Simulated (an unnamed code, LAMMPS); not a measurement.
# A ladder of settings on liquid hydrogen fluoride at 273 K (184 atoms), part 3 of 4

One fixed geometry of liquid hydrogen fluoride at 273 K (184 atoms) is solved on a ladder of settings. A setting counts as converged where the r.m.s. difference of forces stays under 1 % of the r.m.s. force.

unnamed code; Kohn-Sham DFT, PBE, PAW (set soft_2), plane waves.

The cell: 92 F and 92 H. The starting topology of bonds comes from the classical model. Only the Γ point is sampled, in a cell whose shortest periodic width is 15 Å.

So far. Step 6 (Charge +1 (smearing 0.025 eV, spin polarised)): Forces differ from the reference by 53 meV/Å r.m.s., 7.7 % of their size. It took 7.7 times the reference's time (shared host, so rough). The two runs also began from different starting densities, which bears on cycles and time. The charged cell sits on a uniform background, and 12 levels, counted over both spins, are partly filled, with a moment of 0.58 μB; smearing, self-interaction or a start without moments can each leave the charge so.

## 8. Spin polarised

Spin is switched on, but no starting moments are typed.

This step: Kohn-Sham DFT, PBE, PAW (set soft_2), plane waves (unnamed code).

Contents of input.yaml:

```yaml
crystal:
  lattice:
    - [14.50261, 0.0, 0.0]
    - [0.0, 14.50261, 0.0]
    - [0.0, 0.0, 14.50261]
  atoms:
    [... the 184 atom lines of step 3 ...]
kpoints:
  mp_grid: { grid: [1, 1, 1] }
hamiltonian:
  xc: pbe
scf:
  occupations: { method: gaussian, width: 0.05 }
  lower_state_search: "off"
output:
  forces: true
  stress: true
  populations: true
  dos:
    method: { smearing: { sigma: 0.1 } }
    de: 0.1
    projected: { site_lists: { F: [F], H: [H] } }
  eigenvalues: true
magnetization:
  spin_polarized: true
```

Launch:

```
> dft run input.yaml --threads 16 --pin off --max-ram 31232MiB --backend cpu --events-out ev --progress --plain --runs-dir out
```

Numbers of over 12 decimals in the logs are rounded to 6 here.

Log:

```text
[...]
Crystal: 184 atoms, lattice volume = 3050.272 Å³
Basis set: ecut = 420 eV, 59757 PW (Γ), exchange–correlation on 200×200×200 points (8 copies of the dense FFT grid, shifted against one another)
Bands: 552, of which v1, the nominal top of the filled ones, is band 368 counted from 1 (367 counted from 0)
Symmetry: 1 space group operations
[...]
k-points: 1
[...]
SCF iter   1: F=—  HF=-75879.014694 eV  |F-HF|=—  |Δ(HF+E_count)|=         —  Δρ=3.87e-2 (↑3.87e-2 ↓3.87e-2)  dr2=1.09e2  dr2_m=0.00e0  M=0.000 μB ∫|m|=0.000 μB  β_m=0.30  ethr=3.10e-3  ⟨swp⟩=6.0  Hψ=2301  notcnv=0  defer=66
[...]
SCF iter   3: F=—  HF=-75847.779166 eV  |F-HF|=—  |Δ(HF+E_count)|=    3.09e0  Δρ=7.61e-3 (↑7.61e-3 ↓7.61e-3)  dr2=1.88e0  dr2_m=0.00e0  M=0.000 μB ∫|m|=0.000 μB  β_m=0.66  ethr=2.53e-3  ⟨swp⟩=2.0  Hψ=658  notcnv=0  defer=177
[...]
SCF iter   9: F=—  HF=-75847.952678 eV  |F-HF|=—  |Δ(HF+E_count)|=   7.81e-8  Δρ=2.34e-6 (↑2.34e-6 ↓2.34e-6)  dr2=2.94e-7  dr2_m=0.00e0  M=0.000 μB ∫|m|=0.000 μB  β_m=0.67  ethr=3.79e-10  ⟨swp⟩=2.0  Hψ=740  notcnv=0  defer=177
SCF iter  10: F=-75847.952678 eV  HF=-75847.952678 eV  |F-HF|=2.36e-8  |Δ(HF+E_count)|=   4.22e-8  Δρ=8.28e-7 (↑8.28e-7 ↓8.28e-7)  dr2=4.02e-8  dr2_m=0.00e0  M=0.000 μB ∫|m|=0.000 μB  ethr=1.36e-11  ⟨swp⟩=16.0  Hψ=3939  notcnv=0
SCF 1 converged in 10 iterations: F = -75847.952678 eV  dr2 = 4.02e-8
[...]
SCF converged after 10 iterations
Magnetization: 0.0000 μB (368.0000 up, 368.0000 down)
Absolute magnetization: 0.0000 μB (∫|ρ↑−ρ↓|)
[...]
Per-site moments (μB) at R_I (Å): [(0.0, 0.398815), (0.0, 0.398815), (0.0, 0.389973), (0.0, 0.389973), (0.0, 0.393422), (0.0, 0.393422), (0.0, 0.407463), (0.0, 0.407463), [...]
Free energy (F): -75847.952678 eV
[...]
Internal energy: -75847.952678 eV  (E = F + TS)
E sigma→0 (E₀):  -75847.952678 eV
Fermi energy:    -2.332249 eV
[...]
Σ components = -75847.952678   (vs F -75847.952678, Δ=0.00e0)
--- Forces (eV/Å), atoms counted from 1 ---
  atom   1  F     -1.38074252     1.11900030    -1.01026422
  atom   2  H      0.64429688    -0.14620817     0.39674166
  atom   3  F      1.39611524    -0.19235481    -0.03578404
  atom   4  H     -1.04584192     0.02986266    -0.21281329
[...]
atom 184  H     -0.60820300    -0.41317259    -0.53541086
  max |Σ_I F_I| component: 1.51e-4 eV/Å
--- Stress (GPa, compression-positive) ---
        3.319532      -0.195474       0.251909
       -0.195474       2.668367      -0.340751
        0.251909      -0.340751       3.537231
  P = ⅓ Tr σ = 3.1750 GPa (31.750 kbar)
--- Band table (eV) ---
[...]
--- Löwdin populations: 184 sites ---
  site symbol       q [e]    m [muB]
     0      F      7.4488     0.0000
     1      H      0.5108     0.0000
     2      F      7.4216     0.0000
[...]
183      H      0.5049     0.0000
  spilling = 0.006742 (of n_electrons = 736.000000)
```

The job ended after 37 s (16 threads of Arm Neoverse N1, shared host; peak memory 5.1 GiB).

Keys that differ from the reference: magnetization.spin_polarized = true and scf.lower_state_search = "off".

Forces differ from the reference by 0.015 meV/Å r.m.s., 0.0022 % of their size. The run ended on the unpolarised solution; from a start without moments that doesn't show that none is preferred.

Read from the output:

| Item | Value |
| --- | --- |
| free energy | -75847.9527 eV |
| free energy per atom | -412.2171 eV/atom |
| SCF cycles | 10 |
| pressure | 3.175 GPa |
| r.m.s. force component | 0.686 eV/Å |
| longest force | 3.043 eV/Å |
| Fermi energy | -2.332 eV |
| gap (highest filled to lowest empty level) | 7.152 eV |
| spilling of the projection | 0.006742 |

Length of the force by element:

```csv
element,coordination,atoms,mean length of the force (eV/Å),spread,least,most
F,all,92,1.28,0.587,0.362,3.04
H,all,92,0.785,0.461,0.141,2.12
```

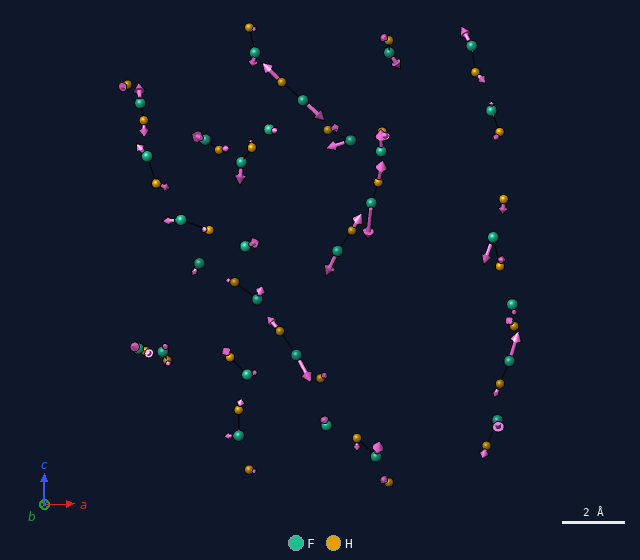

Forces as arrows; the longest in the cell is 3.04 eV/Å. Drawn is a stretch of 12 Å of the 15 Å that the cell measures along a and a slice 4 Å thick, seen along the normal of the ac plane. Bonds to atoms that aren't drawn are left out.

Löwdin charges by element (they lack the spilled electrons, 0.027 e an atom on average):

```csv
element,coordination,atoms,mean charge (e),spread,least,most
F,all,92,-0.438,0.0199,-0.491,-0.394
H,all,92,0.492,0.0076,0.478,0.52
```

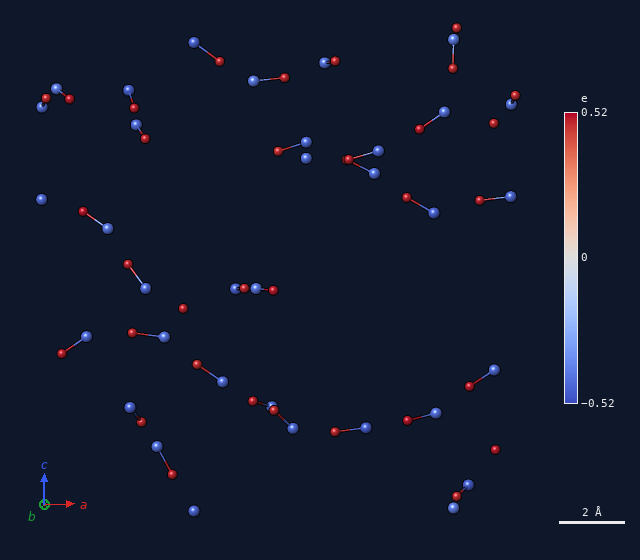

Atoms coloured by Löwdin charge. Drawn is a slice 4 Å thick, seen along the normal of the ac plane. Bonds to atoms that aren't drawn are left out.

States in the cell by windows of 1 eV, zero at the Fermi level; the larger projections on atomic orbitals stand beside the total:

```csv
from (eV),to (eV),total up,total down,F p
-10,-9,14.3,14.3,22.3
-9,-8,10.2,10.2,16.5
-8,-7,14.0,14.0,23.9
-7,-6,17.7,17.7,32.2
-6,-5,62.2,62.2,123.0
-5,-4,109.6,109.6,218.2
-4,-3,16.0,16.0,31.8
-3,3,0.0,0.0,0.0
3,4,1.0,1.0,0.0
4,5,6.0,6.0,0.4
```

Between -26 and -10 eV lie 239 more states.

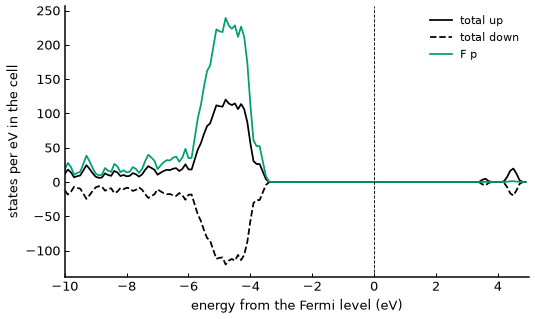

Total and projected density of states, with the broadening of the input. Down spins are drawn downwards.

The levels nearest the highest filled one (over half full), pooled over k-points and spins:

```csv
level less the highest filled one (eV),occupation
-0.115,1
-0.115,1
-0.0657,1
-0.0657,1
0,1
0,1
7.15,0
7.15,0
7.92,0
7.92,0
7.99,0
7.99,0
```

## 9. Functional r2SCAN (500 eV)

The meta-GGA r2SCAN uses the kinetic energy density as well as the density and its gradient. Besides, the cutoff goes from 420 to 500 eV.

This step: Kohn-Sham DFT, r2SCAN, PAW (set soft_2), plane waves (unnamed code).

input.yaml, the sections that differ from step 8:

```yaml
hamiltonian:
  xc: r2scan
scf:
  occupations: { method: gaussian, width: 0.05 }
output:
  forces: true
  stress: true
  populations: intrinsic
  dos:
    method: { smearing: { sigma: 0.15 } }
    de: 0.1
    projected: { site_lists: { F: [F], H: [H] } }
  eigenvalues: true
# crystal, kpoints: as in step 8
# magnetization: removed
```

Log:

```text
[...]
Crystal: 184 atoms, lattice volume = 3050.272 Å³
Basis set: ecut = 500 eV, 77605 PW (Γ), exchange–correlation on 432×432×432 points (64 copies of the dense FFT grid, shifted against one another)
Bands: 552, of which v1, the nominal top of the filled ones, is band 368 counted from 1 (367 counted from 0)
Symmetry: 1 space group operations
[...]
k-points: 1
[...]
SCF iter   1: F=—  HF=-75981.020115 eV  |F-HF|=—  |Δ(HF+E_count)|=         —  Δρ=8.35e-3  dr2=1.98e0  dr2_τ=6.33e0  ethr=1.77e-3  ⟨swp⟩=5.0  Hψ=2104  notcnv=0  defer=165
[...]
SCF iter   9: F=—  HF=-75980.917928 eV  |F-HF|=—  |Δ(HF+E_count)|=   5.73e-6  Δρ=2.36e-6  dr2=1.12e-7  dr2_τ=1.02e-8  ethr=1.36e-11  ⟨swp⟩=19.0  Hψ=4367  notcnv=0
SCF iter  10: F=-75980.917930 eV  HF=-75980.917930 eV  |F-HF|=1.63e-7  |Δ(HF+E_count)|=   1.36e-6  Δρ=5.86e-7  dr2=7.76e-9  dr2_τ=5.46e-10  ethr=1.36e-11  ⟨swp⟩=8.0  Hψ=2307  notcnv=0
SCF 1 converged in 10 iterations: F = -75980.917930 eV  dr2 = 7.76e-9
[...]
SCF converged after 10 iterations
Free energy (F): -75980.917930 eV
[...]
Internal energy: -75980.917930 eV  (E = F + TS)
E sigma→0 (E₀):  -75980.917930 eV
Fermi energy:    -2.399216 eV
[...]
Σ components = -75980.917930   (vs F -75980.917930, Δ=0.00e0)
--- Forces (eV/Å), atoms counted from 1 ---
  atom   1  F     -1.05990578     0.78540166    -0.84769168
  atom   2  H      0.35368436     0.12810593     0.22391173
  atom   3  F      0.97461836    -0.25085490    -0.23861367
  atom   4  H     -0.62195160     0.11010640     0.05786130
[...]
atom 184  H     -0.24632276    -0.30105947    -0.29067052
  max |Σ_I F_I| component: 4.61e-4 eV/Å
--- Stress (GPa, compression-positive) ---
        1.980995      -0.105155       0.195511
       -0.105154       1.463134      -0.207073
        0.195511      -0.207071       2.125855
  P = ⅓ Tr σ = 1.8567 GPa (18.567 kbar)
--- Band table (eV) ---
[...]
--- intrinsic populations: 184 sites ---
  site symbol       q [e]
     0      F      7.5077
     1      H      0.5079
     2      F      7.4805
[...]
183      H      0.5024
  spilling = 0.000000 (of n_electrons = 736.000000)
```

The job ended after 78 s (16 threads; peak memory 8.7 GiB; 20 min of CPU time).

Forces differ from the reference by 271 meV/Å r.m.s., 39 % of their size; the pressure by -1.3 GPa and the gap by +1.0 eV. It took 78 s and 10 cycles; the reference's time can't be set against it, since the two runs asked for unlike analyses.

## 10. Functional HSE06

HSE06 mixes in a quarter of exact exchange at short range, which counters self-interaction, at a higher cost.

This step: Kohn-Sham DFT, HSE06, PAW (set soft_2), plane waves (unnamed code).

input.yaml, the sections that differ from step 9:

```yaml
hamiltonian:
  xc: hse06
output:
  forces: true
  stress: true
  populations: true
  dos:
    method: { smearing: { sigma: 0.08 } }
    de: 0.1
    projected: { site_lists: { F: [F], H: [H] } }
  eigenvalues: true
# crystal, kpoints, scf: as in step 9
```

Log:

```text
Warning: output.stress: scf.convergence.dr2_threshold = 1e-7 eV (the SCF's general default) is looser than the 1.6e-9 eV advised for a printed stress (1e-10 eV for each atom of the cell: 184, of which 16 are counted). What an SCF threshold leaves in a stress goes as its square root, and in the free energy as the threshold itself, and one threshold admits the most on a small cell: [...]
Warning: output.stress: scf.exx.energy_threshold = 1e-6 eV is looser than the 1.6e-7 eV advised for a stress under a hybrid functional (1e-8 eV for each atom of the cell: 184, of which 16 are counted). Every SCF of the exchange loop can meet its threshold on dr2 while the loop round them stops early: [...]
[...]
Crystal: 184 atoms, lattice volume = 3050.272 Å³
Basis set: ecut = 420 eV, 59757 PW (Γ), exchange–correlation on 200×200×200 points (8 copies of the dense FFT grid, shifted against one another)
Bands: 552, of which v1, the nominal top of the filled ones, is band 368 counted from 1 (367 counted from 0)
Symmetry: 1 space group operations
[...]
k-points: 1
[...]
SCF iter   1: F=—  HF=-75848.008109 eV  |F-HF|=—  |Δ(HF+E_count)|=         —  Δρ=3.84e-3  dr2=4.08e-1  ethr=1.77e-3  ⟨swp⟩=13.0  Hψ=3782  notcnv=0  reapply=1
[...]
SCF iter   4: F=-75847.884186 eV  HF=-75847.884067 eV  |F-HF|=1.19e-4  |Δ(HF+E_count)|=   9.24e-4  Δρ=1.81e-4  dr2=5.15e-4  ethr=6.77e-8  ⟨swp⟩=4.0  Hψ=2335  notcnv=0  defer=2
SCF 1 stopped early in 4 iterations: F = -75847.884186 eV  dr2 = 5.15e-4
[...]
Exchange kernel: α = 0.2500, screened, ω = 0.2079 Å⁻¹, Wigner–Seitz truncation, v(0) = 1022.9915 eV·Å³, q-mesh 1×1×1, nearest image of the exchange supercell L = 14.50 Å, pair-density grid 72×72×72, without the augmentation charges, whose exchange is taken in its separable form (sized by the pseudopotential files, [...]
Frozen-core exchange: fock
SCF iter   1: F=—  HF=-75833.768589 eV  |F-HF|=—  |Δ(HF+E_count)|=         —  Δρ=5.81e-3  dr2=8.71e-1  ethr=7.00e-7  ⟨swp⟩=20.0  Hψ=3210  notcnv=3
[...]
SCF iter   6: F=—  HF=-75833.657022 eV  |F-HF|=—  |Δ(HF+E_count)|=   2.59e-3  Δρ=1.68e-4  dr2=4.94e-4  ethr=2.71e-9  ⟨swp⟩=7.0  Hψ=2181  notcnv=0  defer=3
SCF iter   7: F=-75833.656841 eV  HF=-75833.656843 eV  |F-HF|=1.77e-6  |Δ(HF+E_count)|=   1.79e-4  Δρ=1.75e-5  dr2=7.62e-6  ethr=2.71e-9  ⟨swp⟩=5.0  Hψ=1573  notcnv=0
SCF 2 stopped early in 7 iterations: F = -75833.656841 eV  dr2 = 7.62e-6
  Residual-converged pass: ⟨swp⟩=3.0  Hψ=924  notcnv=0  max |occ|·‖R‖ = 6.6e-6 eV (tolerance 6.7e-6 eV)  dr2=7.63e-6  dr2_onsite=2.43e-7  max |Δocc| = 0.0e0
[...]
hybrid outer 1: dexx = +2.189e-1 eV, tail = 3.56e-4 eV
[...]
Frozen-core exchange: fock
SCF iter   1: F=—  HF=-75833.659294 eV  |F-HF|=—  |Δ(HF+E_count)|=         —  Δρ=3.61e-5  dr2=1.93e-5  ethr=2.42e-7  ⟨swp⟩=20.0  Hψ=1773  notcnv=4
[...]
SCF iter   5: F=-75833.659292 eV  HF=-75833.659292 eV  |F-HF|=5.38e-10  |Δ(HF+E_count)|=   7.67e-9  Δρ=2.38e-7  dr2=1.96e-9  ethr=3.98e-12 (applied; sched 2.99e-12)  ⟨swp⟩=4.0  Hψ=1012  notcnv=0  defer=11
SCF 3 converged in 5 iterations: F = -75833.659292 eV  dr2 = 1.96e-9
[...]
hybrid outer 2: dexx = +3.989e-6 eV, tail = 9.34e-8 eV, Δε = 6.90e-4 eV (about 1.11e-5 eV left of the loop's levels), ΔF = 3.50e-3 eV/Å (tail 2.76e-4)
[...]
Frozen-core exchange: fock
SCF iter   1: F=—  HF=-75833.659293 eV  |F-HF|=—  |Δ(HF+E_count)|=         —  Δρ=9.66e-7  dr2=7.67e-9  ethr=6.34e-11  ⟨swp⟩=20.0  Hψ=1968  notcnv=11
[...]
SCF iter   2: F=-75833.659293 eV  HF=-75833.659293 eV  |F-HF|=3.78e-10  |Δ(HF+E_count)|=   1.35e-9  Δρ=1.73e-7  dr2=4.06e-10  ethr=3.93e-12 (applied; sched 1.03e-12)  ⟨swp⟩=3.0  Hψ=929  notcnv=0  defer=4
SCF 4 converged in 2 iterations: F = -75833.659293 eV  dr2 = 4.06e-10
[...]
hybrid SCF converged: 3 outer / 14 inner (+4 warm-up), last move |dexx| = 1.23e-9 eV, tail = 1.02e-9 eV
[...]
Free energy (F): -75833.659293 eV
Frozen-core exchange: fock
[...]
Internal energy: -75833.659293 eV  (E = F + TS)
E sigma→0 (E₀):  -75833.659293 eV
Fermi energy:    -3.031379 eV
[...]
Σ components = -75833.659293   (vs F -75833.659293, Δ=0.00e0)
--- Forces (eV/Å), atoms counted from 1 ---
  atom   1  F     -0.94832594     0.68024943    -0.78072001
  atom   2  H      0.24389363     0.23303904     0.17532373
  atom   3  F      0.81570098    -0.27916486    -0.30961276
  atom   4  H     -0.50267106     0.14508791     0.12677833
[...]
atom 184  H     -0.12803493    -0.26614170    -0.19233492
  max |Σ_I F_I| component: 1.80e-4 eV/Å
--- Stress (GPa, compression-positive) ---
        1.944795      -0.086624       0.180348
       -0.086623       1.482207      -0.128928
        0.180348      -0.128928       2.074449
  P = ⅓ Tr σ = 1.8338 GPa (18.338 kbar)
--- Band table (eV) ---
[...]
--- Löwdin populations: 184 sites ---
  site symbol       q [e]
     0      F      7.4655
     1      H      0.4967
     2      F      7.4371
[...]
183      H      0.4921
  spilling = 0.006546 (of n_electrons = 736.000000)
```

Run time: 12 min. Hardware: 16 threads; peak memory 12 GiB; 3.1 h of CPU time.

The program notes that the exchange threshold is loose for the stress and the SCF threshold is loose for the stress.

Forces differ from the reference by 361 meV/Å r.m.s., 53 % of their size; the pressure by -1.3 GPa and the gap by +2.2 eV. It took 12 min and 18 cycles; the reference's time can't be set against it, since the two runs asked for unlike analyses.

Numbers from this run:

```
free energy                                      : -75833.6593 eV
free energy per atom                             : -412.1395 eV/atom
SCF cycles                                       : 18
pressure                                         : 1.834 GPa
r.m.s. force component                           : 0.6224 eV/Å
longest force                                    : 3.168 eV/Å
Fermi energy                                     : -3.031 eV
gap (highest filled to lowest empty level) : 9.351 eV
spilling of the projection                       : 0.006546
```

Length of the force by element:

```csv
element,coordination,atoms,mean length of the force (eV/Å),spread,least,most
F,all,92,1.13,0.558,0.173,3.17
H,all,92,0.759,0.403,0.131,2.34
```

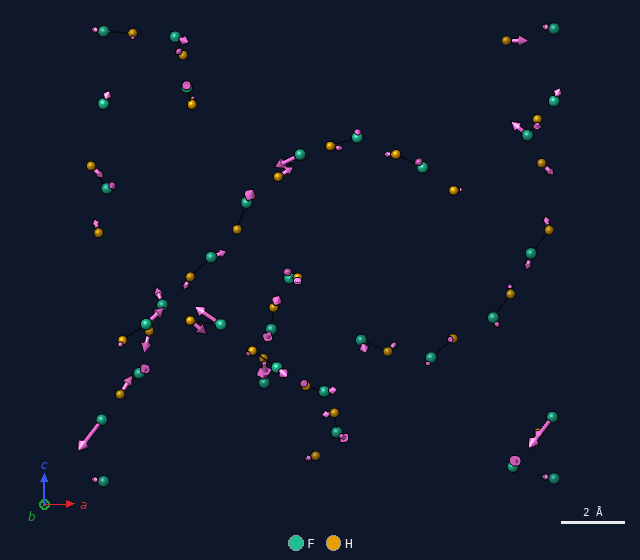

Forces as arrows; the longest in the cell is 3.17 eV/Å. Drawn is a slice 4 Å thick, seen along the normal of the ac plane. Bonds to atoms that aren't drawn are left out.

Löwdin charges by element (they lack the spilled electrons, 0.026 e an atom on average):

```csv
element,coordination,atoms,mean charge (e),spread,least,most
F,all,92,-0.454,0.0201,-0.506,-0.409
H,all,92,0.506,0.0072,0.493,0.532
```

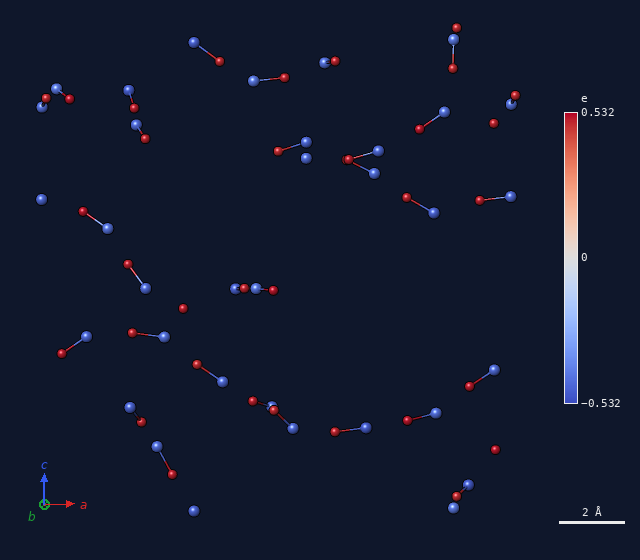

Atoms coloured by Löwdin charge. Drawn is a slice 4 Å thick, seen along the normal of the ac plane. Bonds to atoms that aren't drawn are left out.

States in the cell by windows of 1 eV, zero at the Fermi level; the larger projections on atomic orbitals stand beside the total:

```csv
from (eV),to (eV),total,F p
-10,-9,19.6,16.1
-9,-8,27.4,23.7
-8,-7,38.8,35.8
-7,-6,148.7,147.4
-6,-5,204.0,203.3
-5,-4,19.3,19.2
-4,4,0.0,0.0
4,5,2.0,0.0
```

The curve was stored every 0.100 eV, coarse against its broadening of 0.08 eV, so these counts are rough.

Between -26 and -10 eV lie 94 more states.

The stored curve holds about 552 of the 736 electrons; the rest, give or take the few that broadening carries across the Fermi level, lie in deeper levels below its range.

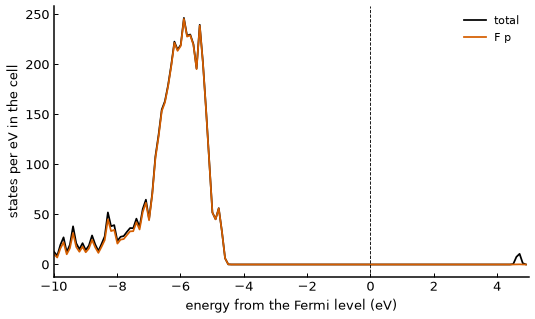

Total and projected density of states, with the broadening of the input.

The levels nearest the highest filled one (over half full), pooled over k-points and spins:

```csv
level less the highest filled one (eV),occupation
-0.177,2
-0.156,2
-0.114,2
-0.0906,2
-0.0549,2
0,2
9.35,0
10.1,0
10.2,0
10.2,0
10.3,0
10.3,0
```

[end of part 3 of 4]

[Logs are printed without paths, hosts, clocks, repeated set-up lines and the standing remarks that a program may print on its own settings, such as how far it seeks lower states.]

[Hosts, paths, dates, database ids (printed as entryN), source tags and the programs' standing remarks are cut or masked in the printed files.]
